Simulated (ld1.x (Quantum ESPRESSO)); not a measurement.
# Pseudopotential generation, with input and output: La

Lanthanum (La, Z = 57), core [Kr] 4d10, reference valence 4f0 5s2 5p6 5d1 6s1.75 6p0.25, valence charge 11. Level asked for: PAW potential, LDA (PZ), scalar-relativistic, made with ld1.x (Quantum ESPRESSO) 7.5.

## Input file
```
 &input
   title='La', zed=57., rel=1, dft='PZ', iswitch=3,
   config='[Xe] 4f0 5d1 6s1.75 6p0.25',
   nld=4, rlderiv=4.70, eminld=-5.0, emaxld=5.0, deld=0.02
 /
 &inputp
   pseudotype=3, lpaw=.true., tm=.true., lloc=-2, rcloc=3.35,
   nlcc=.true., new_core_ps=.true., rcore=1.35,
   which_augfun='PSQ', rmatch_augfun=0.95,
   file_pseudopw='La.UPF', file_wfcaegen='ae.wfc', file_wfcncgen='nc.wfc', file_beta='beta', file_chi='chi', file_wfcusgen='us.wfc'
 /
8
5S  1  0   2.00   0.00  2.20  2.30  0.0
6S  2  0   1.75   0.00  2.20  2.30  0.0
5P  2  1   6.00   0.00  2.60  2.75  0.0
6P  3  1   0.25   0.00  2.60  2.75  0.0
5D  3  2   1.00   0.00  3.20  4.35  0.0
5D  3  2   0.00   0.15  3.20  4.35  0.0
4F  4  3   0.00   0.00  1.20  1.70  0.0
4F  4  3   0.00   0.55  1.20  1.70  0.0
 &test
   configts(1)='4f0 5s2 5p6 5d1 6s1.75 6p0.25'
 /
```

Launched with:
```bash
ld1.x < La.in > La.out
```

## Log
```
     Program LD1 v.7.5
     --------------------------- All-electron run ----------------------------

     La
     scalar relativistic calculation

     atomic number is 57.00
     dft =PZ   lsd =0 sic =0 latt =0  beta=0.20 tr2=1.0E-14
     Exchange-correlation= PZ
                           (   1   1   0   0   0   0   0)
     mesh =1253 r(mesh) = 100.17801 a.u. xmin = -7.00 dx = 0.01250
     1 Ry =  13.60569312 eV, c = 137.03599908

     n l     nl                  e(Ry)          e(Ha)          e(eV)
     1 0     1S 1( 2.00)     -2845.3157     -1422.6579    -38712.4924
     2 0     2S 1( 2.00)      -453.0450      -226.5225     -6163.9906
     2 1     2P 1( 6.00)      -406.2535      -203.1268     -5527.3606
     3 0     3S 1( 2.00)       -96.8848       -48.4424     -1318.1853
     3 1     3P 1( 6.00)       -81.9418       -40.9709     -1114.8749
     4 0     4S 1( 2.00)       -19.5559        -9.7779      -266.0710
     4 1     4P 1( 6.00)       -14.6920        -7.3460      -199.8945
     3 2     3D 1(10.00)       -60.4148       -30.2074      -821.9855
     5 0     5S 1( 2.00)        -2.8923        -1.4461       -39.3511
     5 1     5P 1( 6.00)        -1.6725        -0.8363       -22.7561
     4 2     4D 1(10.00)        -7.6525        -3.8262      -104.1173
     4 3     4F 1( 0.00)        -0.3577        -0.1789        -4.8672
     5 2     5D 1( 1.00)        -0.2527        -0.1264        -3.4383
     6 0     6S 1( 1.75)        -0.2929        -0.1464        -3.9851
     6 1     6P 1( 0.25)        -0.1144        -0.0572        -1.5569

     final scf error:  3.9E-15 reached in  33 iterations

     Etot =  -16973.702933 Ry,   -8486.851466 Ha, -230938.993261 eV

     Ekin =   17950.554296 Ry,    8975.277148 Ha,  244229.733133 eV
     Encl =  -41088.934633 Ry,  -20544.467317 Ha, -559043.435371 eV
     Eh   =    6557.939787 Ry,    3278.969894 Ha,   89225.316264 eV
     Exc  =    -393.262382 Ry,    -196.631191 Ha,   -5350.607287 eV

     normalization and overlap integrals

     s(1S/1S) =  1.000000  <r> =   0.0251  <r2> =    0.0009  r(max) =   0.0161
     s(2S/2S) =  1.000000  <r> =   0.1075  <r2> =    0.0136  r(max) =   0.0914
     s(2P/2P) =  1.000000  <r> =   0.0943  <r2> =    0.0108  r(max) =   0.0729
     s(3S/3S) =  1.000000  <r> =   0.2856  <r2> =    0.0932  r(max) =   0.2610
     s(3P/3P) =  1.000000  <r> =   0.2835  <r2> =    0.0932  r(max) =   0.2546
     s(4S/4S) =  1.000000  <r> =   0.6546  <r2> =    0.4835  r(max) =   0.6108
     s(4P/4P) =  1.000000  <r> =   0.6936  <r2> =    0.5470  r(max) =   0.6341
     s(3D/3D) =  1.000000  <r> =   0.2601  <r2> =    0.0798  r(max) =   0.2111
     s(5S/5S) =  1.000000  <r> =   1.5536  <r2> =    2.7129  r(max) =   1.4112
     s(5P/5P) =  1.000000  <r> =   1.8032  <r2> =    3.6875  r(max) =   1.5792
     s(4D/4D) =  1.000000  <r> =   0.7681  <r2> =    0.6844  r(max) =   0.6750
     s(4F/4F) =  1.000000  <r> =   1.1749  <r2> =    1.8514  r(max) =   0.7460
     s(5D/5D) =  1.000000  <r> =   2.9728  <r2> =   10.6170  r(max) =   2.2411
     s(6S/6S) =  1.000000  <r> =   4.3540  <r2> =   21.4516  r(max) =   3.7414
     s(6P/6P) =  1.000000  <r> =   5.8719  <r2> =   39.3847  r(max) =   4.9256

     ------------------------ End of All-electron run ------------------------

     --------------------- Generating PAW atomic setup --------------------

      Generating local potential from pseudized AE potential:
      Matching radius rcloc =   3.3500
      Enforcing V''(0)=0 (lloc=-2)

      Local pseudo, rcloc= 3.343 Estimated cut-off energy=     2.90 Ry

      Computing core charge for nlcc:

       r > 1.36 : true rho core
      Core charge pseudized with two Bessel functions
      Integrated core pseudo-charge :  12.75
      Wfc-us  5S rcutus= 2.298  Estimated cut-off energy=    10.25 Ry
      Wfc-us  6S rcutus= 2.298  Estimated cut-off energy=    20.16 Ry
      Wfc-us  5P rcutus= 2.737  Estimated cut-off energy=    11.36 Ry
      Wfc-us  6P rcutus= 2.737  Estimated cut-off energy=    20.79 Ry
      Wfc-us  5D rcutus= 4.402  Estimated cut-off energy=     6.11 Ry
      Wfc-us  5D rcutus= 4.402  Estimated cut-off energy=    10.81 Ry
      Wfc-us  4F rcutus= 1.702  Estimated cut-off energy=    54.68 Ry
      Wfc-us  4F rcutus= 1.702  Estimated cut-off energy=    76.87 Ry

     Required augmentation: PSQ   radius:    0.950000

     Q pseudized with Bessel functions
     Expected ecutrho=     583.9878 due to l1=  3   l2=  3

 %%%%%%%%%%%%%%%%%%%%%%%%%%%%%%%%%%%%%%%%%%%%%%%%%%%%%%%%%%%%%%%%%%%%%%%%%%%%%%
     Error in routine new_paw_hamiltonian (1):
     negative rho
 %%%%%%%%%%%%%%%%%%%%%%%%%%%%%%%%%%%%%%%%%%%%%%%%%%%%%%%%%%%%%%%%%%%%%%%%%%%%%%

     stopping ...
```

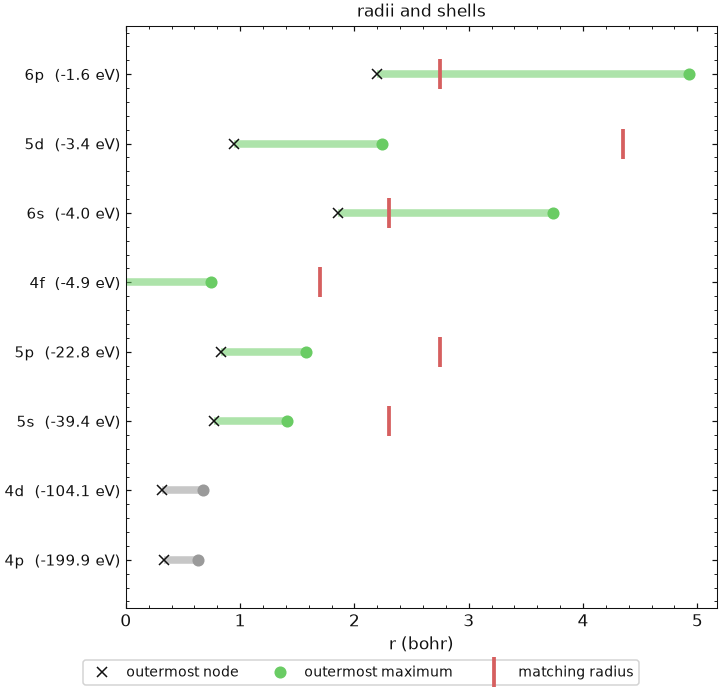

Outer shells of the all-electron reference atom: each bar runs from the outermost node (or the nucleus) to the outermost maximum of u(r); the tick is the radius chosen for the pseudo-wave. Shells without a tick have no pseudo-wave of their own. Levels, nodes and maxima are from ld1.x, scalar-relativistic.

- Radii against the shells: 5s: 2.30 bohr, outside the maximum; 5p: 2.75 bohr, outside the maximum; 4f: 1.70 bohr, outside the maximum; 6s: 2.30 bohr, between node and maximum; 5d: 4.35 bohr, outside the maximum; 6p: 2.75 bohr, between node and maximum.

## Outcome

- outcome: ended with an error
- hardware: 1 CPU thread, shared host

## Diagnosis

The generator stopped with the message “new_paw_hamiltonian: negative rho”. In words: the spherical valence density built from the smooth waves and the augmentation charge turned negative at some radius.

Time and hardware: the run behind this lasted 0.18 s of wall time on one thread (processor not recorded).
